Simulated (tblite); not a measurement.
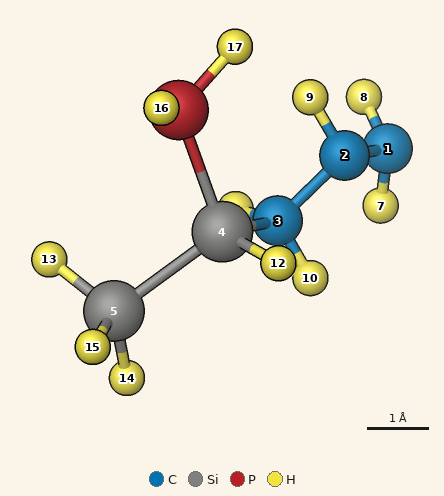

The input geometry (ball-and-stick view, seen at an oblique angle; atoms are numbered from 1 in the order of the input). Bond lengths as drawn: C–C 1.52 to 1.54 Å, C–H 1.10 to 1.12 Å, C–Si 1.87 Å, H–P 1.44 to 1.46 Å, H–Si 1.46 to 1.48 Å, P–Si 2.20 Å and Si–Si 2.23 Å.

**Run report: C3H11PSi2 (charge −1), geometry relaxation (part 1 of 4)**

- system: C3H11PSi2, charge −1, multiplicity 2
- method: GFN2-xTB geometry optimisation, gas phase (tblite 0.8.0)

It belongs to a series of runs on one base structure; here: electron added.

**Input file**
```
{"job": {"kind": "relax", "xc": "GFN2-xTB", "basis": "xTB"}, "charge": -1, "multiplicity": 2}
C     -3.057800    -0.988600     0.279500
C     -1.956900    -0.128700    -0.307400
C     -0.597600    -0.762000     0.040800
Si     0.802800     0.261600    -0.661000
Si     2.741000    -0.490800     0.134300
P      0.536100     2.322500     0.066000
H     -2.700500    -2.021900     0.423900
H     -3.426400    -0.588800     1.250700
H     -1.950600     0.855600     0.236400
H     -0.598700    -1.742300    -0.471200
H     -0.478800    -0.938600     1.124700
H      0.748900     0.237800    -2.137200
H      2.913600     0.099500     1.465900
H      2.796500    -1.945200     0.292200
H      3.799300    -0.112800    -0.806000
H      1.268000     3.248700    -0.786000
H     -0.845700     2.705900     0.143400
```

The first line tells a small driver script what to run in tblite; the rest is the geometry in Å.

Run on 1 CPU thread, shared host.

Run as:
```bash
OMP_NUM_THREADS=1 python <driver script> task.json out
```

**What the program printed**
```
step      E/eV     max force
  0    -489.76973    3.486
  1    -490.17655    2.179
  2    -490.61506    3.867
  3    -490.92614    1.552
  4    -491.43102    1.496
  5    -491.57160    1.003
  6    -491.66476    0.951
  7    -491.77622    0.756
  8    -491.85514    0.812
  9    -491.94962    0.886
 10    -492.02574    0.731
 11    -492.08393    0.544
 12    -492.12774    0.518
 13    -492.15974    0.399
 14    -492.18700    0.614
 15    -492.21088    0.412
 16    -492.23141    0.311
 17    -492.24747    0.280
 18    -492.26230    0.273
 19    -492.27582    0.261
 20    -492.28509    0.256
 21    -492.29303    0.302
 22    -492.30339    0.313
 23    -492.31975    0.446
 24    -492.34337    0.569
 25    -492.36578    0.489
 26    -492.38024    0.280
 27    -492.39122    0.249
 28    -492.40176    0.342
 29    -492.41974    0.388
 30    -492.44362    0.427
 31    -492.46718    0.440
 32    -492.49065    0.357
 33    -492.51570    0.450
 34    -492.54218    0.455
 35    -492.57203    0.575
 36    -492.60543    0.499
 37    -492.62845    0.344
 38    -492.64128    0.264
 39    -492.65308    0.296
 40    -492.66960    0.284
 41    -492.68381    0.328
 42    -492.69740    0.273
 43    -492.70899    0.223
 44    -492.72033    0.257
 45    -492.73054    0.248
 46    -492.73991    0.244
 47    -492.74873    0.214
 48    -492.75685    0.240
 49    -492.76542    0.250
 50    -492.77582    0.285
 51    -492.78689    0.234
 52    -492.79667    0.202
 53    -492.80398    0.194
 54    -492.80948    0.184
 55    -492.81530    0.263
 56    -492.82408    0.336
 57    -492.83586    0.358
 58    -492.84936    0.305
 59    -492.86119    0.278
 60    -492.86947    0.181
 61    -492.87443    0.200
 62    -492.88057    0.203
 63    -492.88700    0.191
 64    -492.89353    0.268
 65    -492.90197    0.284
 66    -492.90847    0.288
 67    -492.91296    0.213
 68    -492.91657    0.165
 69    -492.92133    0.174
 70    -492.92635    0.207
 71    -492.93321    0.174
 72    -492.93692    0.173
 73    -492.93909    0.201
 74    -492.94095    0.126
 75    -492.94337    0.114
 76    -492.94514    0.108
 77    -492.94680    0.105
 78    -492.94808    0.080
 79    -492.94926    0.079
 80    -492.95033    0.071
 81    -492.95139    0.073
 82    -492.95198    0.095
 83    -492.95260    0.095
 84    -492.95318    0.076
 85    -492.95369    0.054
 86    -492.95403    0.044
 87    -492.95424    0.032
 88    -492.95440    0.030
 89    -492.95456    0.035
 90    -492.95477    0.049
 91    -492.95508    0.059
 92    -492.95549    0.054
 93    -492.95596    0.048
 94    -492.95637    0.045
 95    -492.95668    0.041
 96    -492.95690    0.037
 97    -492.95710    0.033
 98    -492.95732    0.035
 99    -492.95760    0.067
100    -492.95798    0.087
101    -492.95845    0.095
102    -492.95892    0.069
103    -492.95930    0.042
104    -492.95958    0.037
105    -492.95983    0.044
106    -492.96012    0.056
107    -492.96043    0.049
108    -492.96069    0.037
109    -492.96087    0.036
110    -492.96102    0.034
111    -492.96118    0.030
112    -492.96136    0.032
113    -492.96158    0.030
114    -492.96180    0.032
115    -492.96202    0.035
116    -492.96222    0.044
117    -492.96243    0.045
118    -492.96261    0.035
119    -492.96275    0.029
120    -492.96285    0.020
121    -492.96292    0.018
122    -492.96297    0.014
123    -492.96301    0.011
124    -492.96304    0.013
125    -492.96307    0.014
126    -492.96309    0.012
127    -492.96312    0.012
128    -492.96314    0.014
129    -492.96315    0.013
130    -492.96317    0.013
131    -492.96318    0.012
132    -492.96320    0.012
133    -492.96323    0.010
134    -492.96324    0.009
```

**Trajectory as extended XYZ (Å, eV, eV/Å), 47 of the 135 frames kept, from step=0 to step=134**
```
17
Properties=species:S:1:pos:R:3:forces:R:3 step=0 energy=-489.76973
C    -3.0578   -0.9886    0.2795    2.4970   1.4170   0.1520
C    -1.9569   -0.1287   -0.3074   -1.2900  -1.1630   3.0220
C    -0.5976   -0.7620    0.0408   -0.7130  -0.4220  -1.2670
Si    0.8028    0.2616   -0.6610   -0.7300   0.3200  -1.0700
Si    2.7410   -0.4908    0.1343    0.2950   0.1040   0.4740
P     0.5361    2.3225    0.0660    0.4640   0.9840   1.2220
H    -2.7005   -2.0219    0.4239   -0.5380   0.0920  -0.3610
H    -3.4264   -0.5888    1.2507   -0.5710  -0.1630  -0.8200
H    -1.9506    0.8556    0.2364   -0.4080  -0.0610  -0.8840
H    -0.5987   -1.7423   -0.4712    0.3030   0.0480   0.3520
H    -0.4788   -0.9386    1.1247    0.0030  -0.0450  -0.0650
H     0.7489    0.2378   -2.1372   -0.0800   0.0040  -0.1330
H     2.9136    0.0995    1.4659    0.4020  -0.1250  -0.0080
H     2.7965   -1.9452    0.2922    0.2650  -0.1340  -0.0080
H     3.7993   -0.1128   -0.8060    0.4130  -0.1560   0.1070
H     1.2680    3.2487   -0.7860   -1.3110  -0.7180   0.2150
H    -0.8457    2.7059    0.1434    1.0010   0.0170  -0.9280
17
Properties=species:S:1:pos:R:3:forces:R:3 step=3 energy=-490.92614
C    -2.9504   -0.9561    0.3529   -0.9660  -0.8220   0.7980
C    -1.9719   -0.1657   -0.1113    0.8700   0.1570  -0.0980
C    -0.6296   -0.7735   -0.0303    1.0450   0.3170   0.4320
Si    0.7773    0.3002   -0.7159    0.7670   0.5900   0.5060
Si    2.7365   -0.4798    0.1603   -0.5220  -0.0310  -0.2360
P     0.5801    2.3674    0.1780    0.2180  -0.7360   1.0450
H    -2.7469   -2.0093    0.3875   -0.1980  -0.4890  -0.1550
H    -3.4956   -0.5970    1.1866   -1.5070   0.2410   0.2820
H    -1.9873    0.8624    0.1640   -0.1860   0.8760  -0.2200
H    -0.5779   -1.7612   -0.4577   -0.0610  -0.4320  -0.3130
H    -0.4735   -0.9392    1.0937    0.4000   0.0690  -0.7730
H     0.7353    0.2403   -2.1670   -0.3350   0.0670  -0.6340
H     2.9505    0.0919    1.4725    0.3540   0.0190   0.2270
H     2.8235   -1.9554    0.2909    0.2930   0.0690  -0.0260
H     3.8343   -0.1287   -0.7960    0.1140  -0.2050   0.2130
H     1.1561    3.1984   -0.7798   -0.6530  -0.0020  -0.4250
H    -0.7673    2.7174    0.0606    0.3670   0.3120  -0.6230
17
Properties=species:S:1:pos:R:3:forces:R:3 step=6 energy=-491.66476
C    -2.9293   -0.9741    0.4928    0.3160   0.2820  -0.1340
C    -1.9362   -0.1687    0.0625   -0.4010  -0.6990  -0.0150
C    -0.5689   -0.7666   -0.0614   -0.2230   0.2460  -0.1620
Si    0.8241    0.3884   -0.7310    0.2510   0.1230  -0.1410
Si    2.7093   -0.4784    0.1626    0.4070  -0.1290   0.0460
P     0.6162    2.3610    0.3442   -0.3030   0.0810  -0.4230
H    -2.8096   -2.0450    0.3517   -0.1860   0.1950   0.4250
H    -3.6995   -0.5912    1.1332   -0.6910  -0.1230  -0.3680
H    -2.0306    0.9098    0.0791    0.1120  -0.0860   0.1490
H    -0.5678   -1.7918   -0.4749   -0.0810   0.5090  -0.2530
H    -0.4084   -0.9340    1.0052    0.9000  -0.0600   0.3000
H     0.6889    0.2459   -2.2403   -0.2530   0.0150   0.1150
H     3.0161    0.0816    1.4915    0.1340  -0.1590  -0.1680
H     2.8737   -1.9526    0.2892    0.1130   0.1040   0.0520
H     3.8677   -0.1638   -0.7588   -0.1270  -0.1290   0.2650
H     1.0088    3.1442   -0.8046    0.2060  -0.1330   0.0480
H    -0.6616    2.7473   -0.0520   -0.1750  -0.0380   0.2640
17
Properties=species:S:1:pos:R:3:forces:R:3 step=9 energy=-491.94962
C    -2.9525   -0.9631    0.5373   -0.4960  -0.3060   0.0610
C    -1.9557   -0.2031    0.0806    0.5340   0.4280   0.4890
C    -0.5499   -0.7285   -0.0569   -0.1330   0.0220   0.1520
Si    0.8918    0.4276   -0.7496   -0.3600  -0.3280  -0.4120
Si    2.7452   -0.4996    0.1670   -0.3580   0.0160   0.2010
P     0.5787    2.3620    0.3198    0.1950   0.3040  -0.0360
H    -2.8546   -2.0423    0.4209   -0.1040   0.1870   0.3900
H    -3.8662   -0.6103    1.0456    0.4610  -0.0750  -0.7530
H    -2.0218    0.8859    0.0867   -0.1140  -0.1690   0.1080
H    -0.5791   -1.7174   -0.5320    0.1770   0.1350  -0.1270
H    -0.2360   -0.9361    0.9955   -0.0140   0.0540  -0.3260
H     0.6276    0.2505   -2.2458   -0.1740   0.0500   0.1090
H     3.0602    0.0539    1.4761    0.1790  -0.0150   0.1670
H     2.9097   -1.9424    0.2999    0.1310  -0.4030   0.1120
H     3.8664   -0.1933   -0.7111    0.4880   0.0540  -0.2530
H     1.0107    3.1136   -0.8089    0.0550   0.0060   0.1050
H    -0.6817    2.7547   -0.0361   -0.4690   0.0400   0.0120
17
Properties=species:S:1:pos:R:3:forces:R:3 step=12 energy=-492.12774
C    -2.9775   -0.9631    0.5575    0.4020   0.0250  -0.3260
C    -1.9394   -0.2090    0.1767   -0.0690  -0.0210   0.1290
C    -0.5464   -0.7019   -0.0451    0.2460  -0.0430   0.0730
Si    0.8959    0.4268   -0.8032   -0.0120   0.0950   0.2840
Si    2.7391   -0.5170    0.1851    0.0740  -0.1290  -0.1720
P     0.5651    2.3984    0.3090   -0.3310  -0.0500   0.0150
H    -2.8980   -2.0325    0.5141    0.1490  -0.3460   0.2060
H    -3.9421   -0.6226    0.8958    0.0020   0.3820  -0.2340
H    -2.0345    0.8638    0.1038   -0.1440   0.2340   0.2350
H    -0.5658   -1.6540   -0.5842    0.0090  -0.0890   0.0110
H    -0.1224   -0.9341    0.9524   -0.2310  -0.0920  -0.0590
H     0.5571    0.2585   -2.2493   -0.3080  -0.0310  -0.3030
H     3.1164    0.0325    1.4875    0.0720  -0.0280   0.0680
H     2.9526   -1.9785    0.3209    0.0580  -0.0450   0.0830
H     3.9152   -0.2117   -0.6983   -0.0670  -0.0450   0.0810
H     1.0102    3.0946   -0.8045    0.0510   0.2450  -0.1180
H    -0.7324    2.7619   -0.0292    0.1010  -0.0620   0.0270
17
Properties=species:S:1:pos:R:3:forces:R:3 step=15 energy=-492.21088
C    -2.9634   -0.9747    0.5279   -0.0270  -0.0010   0.0840
C    -1.9190   -0.2018    0.2299    0.0350  -0.1250  -0.3090
C    -0.5280   -0.6926   -0.0329   -0.0850   0.0020  -0.0910
Si    0.8877    0.4303   -0.8073    0.1620   0.2270  -0.1400
Si    2.7447   -0.5415    0.1797    0.2210  -0.0180   0.1030
P     0.5254    2.4156    0.2949    0.1800  -0.0660   0.0400
H    -2.8963   -2.0568    0.5961    0.1530   0.1900  -0.0420
H    -3.9474   -0.5824    0.7730    0.2120   0.0640  -0.1660
H    -2.0587    0.8739    0.1526    0.0220  -0.0520   0.1650
H    -0.5566   -1.6286   -0.6072   -0.0950  -0.0050   0.1160
H    -0.0990   -0.9495    0.9348   -0.0260  -0.2140   0.3510
H     0.4791    0.2593   -2.2786   -0.2260  -0.0060   0.0770
H     3.1511    0.0154    1.4989   -0.0660  -0.1620  -0.2430
H     2.9811   -2.0091    0.3451    0.0260   0.1170   0.0480
H     3.9358   -0.2246   -0.6882   -0.1830  -0.0810   0.0930
H     1.0223    3.1206   -0.8098   -0.2190   0.0720   0.1290
H    -0.7658    2.7583   -0.0199   -0.0860   0.0540  -0.2160
17
Properties=species:S:1:pos:R:3:forces:R:3 step=17 energy=-492.24747
C    -2.9493   -0.9793    0.5131   -0.1790   0.0950   0.1480
C    -1.9139   -0.2041    0.2107    0.1550   0.1230  -0.0960
C    -0.5229   -0.6948   -0.0315    0.0990  -0.0360   0.1930
Si    0.8944    0.4435   -0.8059    0.1080  -0.0270  -0.2290
Si    2.7581   -0.5490    0.1790   -0.1740   0.0170   0.0340
P     0.5213    2.4108    0.2918    0.0630   0.0700  -0.0020
H    -2.8756   -2.0578    0.6065    0.0640   0.1810  -0.1140
H    -3.9235   -0.5578    0.7477    0.1330  -0.1070  -0.1250
H    -2.0632    0.8784    0.1796    0.1050  -0.2260   0.0100
H    -0.5617   -1.6329   -0.5988   -0.0200  -0.0100   0.0410
H    -0.1174   -0.9684    0.9563   -0.0820  -0.0380  -0.0160
H     0.4487    0.2576   -2.2834   -0.1820   0.0390   0.1940
H     3.1486    0.0038    1.4873    0.0140  -0.0710  -0.0300
H     2.9846   -2.0072    0.3536    0.0450  -0.0020   0.0520
H     3.9234   -0.2301   -0.6829    0.0550  -0.0380  -0.0600
H     1.0156    3.1408   -0.8047   -0.2230   0.0100   0.1690
H    -0.7744    2.7583   -0.0294    0.0200   0.0210  -0.1690
17
Properties=species:S:1:pos:R:3:forces:R:3 step=20 energy=-492.28509
C    -2.9364   -0.9686    0.5161    0.0990   0.0610  -0.0830
C    -1.8938   -0.2061    0.2168    0.0270   0.0090   0.0700
C    -0.5035   -0.6959   -0.0149    0.0640  -0.0140   0.0200
Si    0.9138    0.4581   -0.8375   -0.0860  -0.1490   0.0940
Si    2.7529   -0.5607    0.1799   -0.0730  -0.0110  -0.1190
P     0.5131    2.4216    0.2958   -0.2080  -0.0120  -0.0500
H    -2.8579   -2.0405    0.6210   -0.0170  -0.0120  -0.1140
H    -3.9145   -0.5412    0.6724   -0.0780  -0.0530   0.0650
H    -2.0591    0.8650    0.2073    0.1860   0.1220  -0.1270
H    -0.5647   -1.6276   -0.5937    0.0590  -0.0050   0.0330
H    -0.1195   -0.9943    0.9700    0.0640   0.0360   0.0170
H     0.3709    0.2630   -2.2726   -0.1810   0.0640   0.1170
H     3.1645   -0.0214    1.4785    0.0270   0.0250   0.1130
H     3.0055   -2.0127    0.3743   -0.0050  -0.0300   0.0280
H     3.9264   -0.2480   -0.6780    0.0240  -0.0400  -0.0490
H     0.9745    3.1614   -0.7818    0.0450   0.1130   0.0010
H    -0.7790    2.7599   -0.0646    0.0540  -0.1050  -0.0160
17
Properties=species:S:1:pos:R:3:forces:R:3 step=23 energy=-492.31975
C    -2.9167   -0.9501    0.5022    0.0460  -0.0490  -0.1110
C    -1.8645   -0.1972    0.2221   -0.0380   0.0030   0.0610
C    -0.4790   -0.7027    0.0072   -0.1180  -0.0440  -0.0580
Si    0.9099    0.4408   -0.8475   -0.1380   0.1790   0.1390
Si    2.7379   -0.5714    0.1663    0.3510  -0.0440   0.2710
P     0.4781    2.4250    0.2859    0.2420  -0.1460   0.0380
H    -2.8409   -2.0220    0.6018    0.0050  -0.0710  -0.1010
H    -3.9060   -0.5409    0.6293   -0.0540   0.0570   0.0890
H    -2.0116    0.8737    0.2049    0.1320   0.1990  -0.1100
H    -0.5550   -1.6283   -0.5781    0.0840  -0.0770   0.0410
H    -0.1156   -1.0096    0.9920    0.1750   0.0160   0.1160
H     0.2682    0.2821   -2.2325   -0.1870   0.0760  -0.0320
H     3.1758   -0.0394    1.4855   -0.0730  -0.0380  -0.1900
H     3.0182   -2.0215    0.3966   -0.0460   0.0270  -0.0300
H     3.9303   -0.2701   -0.6880   -0.1130  -0.0460   0.0130
H     0.9499    3.2031   -0.7564    0.1120   0.0010  -0.0030
H    -0.7858    2.7404   -0.1023   -0.3790  -0.0440  -0.1330
17
Properties=species:S:1:pos:R:3:forces:R:3 step=26 energy=-492.38024
C    -2.8807   -0.9175    0.4551   -0.1590  -0.0310  -0.0230
C    -1.8125   -0.1715    0.2251   -0.0460  -0.0190   0.0250
C    -0.4426   -0.7263    0.0537   -0.0560  -0.0370   0.0540
Si    0.8823    0.4233   -0.8419   -0.0490   0.1800  -0.1010
Si    2.7494   -0.5959    0.1706    0.1200   0.0320   0.2100
P     0.4282    2.4117    0.2597    0.0330   0.0590  -0.0060
H    -2.8020   -1.9940    0.5340    0.0310   0.0100  -0.0780
H    -3.8866   -0.5357    0.5790    0.1230   0.1380   0.0060
H    -1.8897    0.9132    0.1794   -0.1050  -0.1500   0.0400
H    -0.5232   -1.6474   -0.5354    0.0650  -0.1310   0.0980
H    -0.0897   -1.0317    1.0500    0.0970   0.0650  -0.0570
H     0.0422    0.3364   -2.1482   -0.1010   0.2000  -0.0510
H     3.1846   -0.0726    1.4799    0.0840   0.0870  -0.0220
H     3.0297   -2.0344    0.4336   -0.0620  -0.0650  -0.0690
H     3.9188   -0.3177   -0.7113   -0.0530   0.0040   0.0130
H     0.9252    3.2848   -0.7040    0.0870  -0.2640   0.0300
H    -0.8406    2.6873   -0.1903   -0.0090  -0.0780  -0.0690
```

Cost: the GFN2-xTB geometry optimisation behind this (17 atoms in its input) needed 1.3 s of wall time on one thread of Arm Neoverse V1, with a peak memory of 0.17 GiB. The machine was shared with other jobs, which can slow a run.
